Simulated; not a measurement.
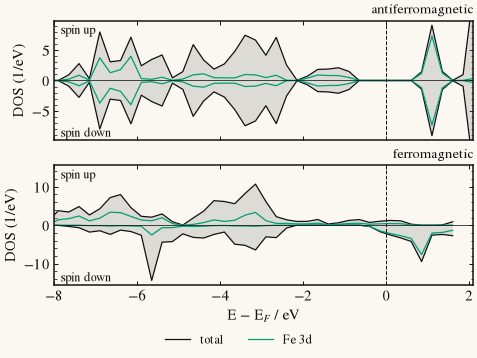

Spin-resolved densities of states of LaFeO3, space group Pm-3m, 10 atoms in the cell, a structure borrowed from another compound, in two magnetic states on the same cell (spin down negative; each from its own Fermi level). Level of theory: DFT with r2SCAN, PAW plane waves, spin-polarised, 5×5×5 k mesh, 500 eV cutoff, Fermi-Dirac smearing of 0.1 eV.

> How does the magnetic order change the electronic structure?

Antiferromagnetic: net moment 0.0 μB, local moments 8.5 μB in all, gap 1.63 eV; ferromagnetic: net moment 8.6 μB, local moments 8.8 μB in all, metal.

> Which of these states is lowest in energy?

The antiferromagnetic one; the ferromagnetic state lies 57 meV an atom higher. Other orders weren't compared here.

The structure was built from a prototype or by substitution, so it need not be a known phase.

Of two timed runs behind this (inputs of 10 atoms), the shorter took 66 s of wall time and the longer 75 s, on 2 threads (processor not recorded). The program was a development build.
